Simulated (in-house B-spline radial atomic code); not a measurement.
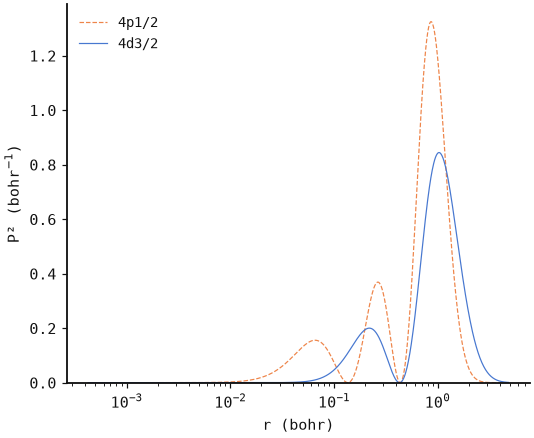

Ag⁺ (Z = 47, 46 electrons) in the configuration [Kr] 4d10. All numbers are computed, not measured: Dirac-Hartree-Fock, average of configuration, Fermi nucleus, basis-set limit (an in-house B-spline radial code).

The plot shows the radial probability densities P² (large components) of 4d3/2 and 4p1/2.

Read the plot.

4p1/2: outer maximum at 0.864 bohr, ⟨r⟩ = 0.990 bohr, 2 nodes, eigenvalue −86.4 eV; 4d3/2: outer maximum at 1.03 bohr, ⟨r⟩ = 1.35 bohr, 1 node, eigenvalue −22.4 eV.

Cost: a run of the calculation behind this took 1.5 s of wall time on one thread (processor not recorded).
